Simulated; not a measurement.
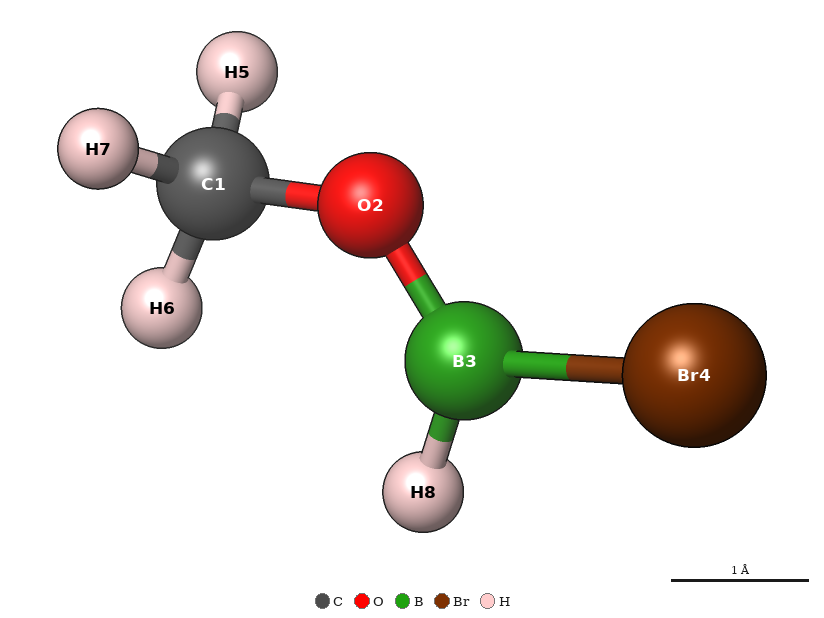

(Drawn from a calculation with the program.)

Atoms carry their numbers in the input. Geometry: moved along internal coordinates away from the minimum.

What are the angles O2–C1–H5, O2–C1–H6, O2–C1–H7, H5–C1–H6, H5–C1–H7, H6–C1–H7, C1–O2–B3, O2–B3–Br4, O2–B3–H8, Br4–B3–H8?

```tsv
angle	degrees
O2–C1–H5	108.6
O2–C1–H6	115.7
O2–C1–H7	108.5
H5–C1–H6	113.9
H5–C1–H7	109.0
H6–C1–H7	100.6
C1–O2–B3	121.9
O2–B3–Br4	118.2
O2–B3–H8	123.2
Br4–B3–H8	118.6
```

Timing: the PBE-D4/def2-TZVPP run behind this (8 atoms in its input) needed 1.6 s (wall time) on 4 threads (processor not recorded). The program was a development build.
